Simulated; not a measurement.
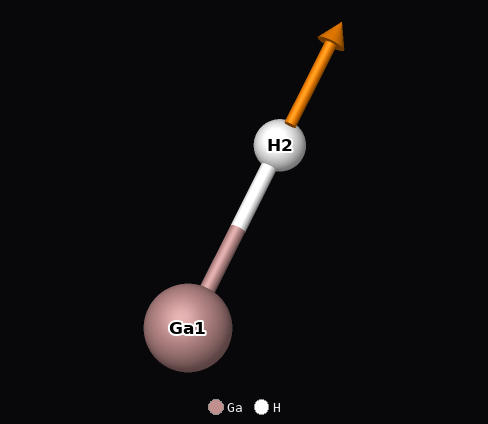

The arrows show one normal mode. Harmonic vibrations computed with RKS PBE0-D4/def2-TZVP at a stationary point of the same level.

Describe the motion.

Mostly Ga–H stretching.

Estimate its harmonic wavenumber.

1601 cm⁻¹; it is mode 1 of 1 counted from the lowest.

Cost: the PBE0-D4/def2-TZVP vibrational analysis behind this (2 atoms in its input) took 3 s (wall time) on 2 threads of Arm Neoverse V2. The host was shared with other jobs. The program was a development build.
